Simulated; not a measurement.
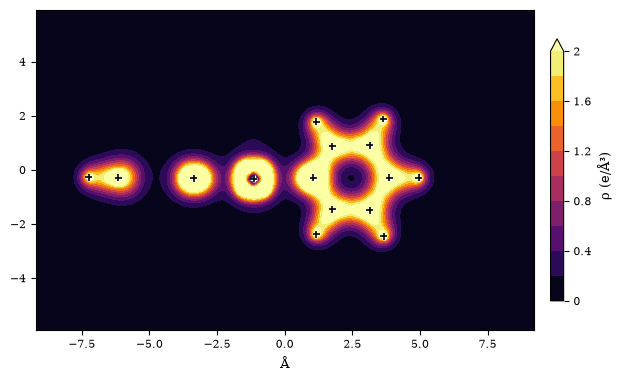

The electron density on a plane through atoms (crosses mark nuclei in the plane).

Level of theory: UKS PBE0-D4/def2-TZVP.

Candidates:
A. C₆H₄CoO₈ (charge −2, doublet)
B. C₁₅H₁₅Br₃MoN₃ (charge +1, triplet)
C. C₅H₁₁B₉FeO₃ (charge +1, doublet)

Q: Which system is this?

A: Candidate B: C₁₅H₁₅Br₃MoN₃ on the plane of atoms Mo1, N27 and C32, which holds Mo, N, C and H. C–N (1.35 Å): ρ is about 2.4 e/Å³ halfway. C–C (1.39 Å): the density is about 2.1 e/Å³ at the midpoint.

Timing: 3 timed runs behind this (PBE0-D4/def2-TZVP single point) needed 6 to 27 s of wall time each, on one NVIDIA H100 GPU, with 2 threads of AMD EPYC 7R13. Shared hosts and GPUs; development build.
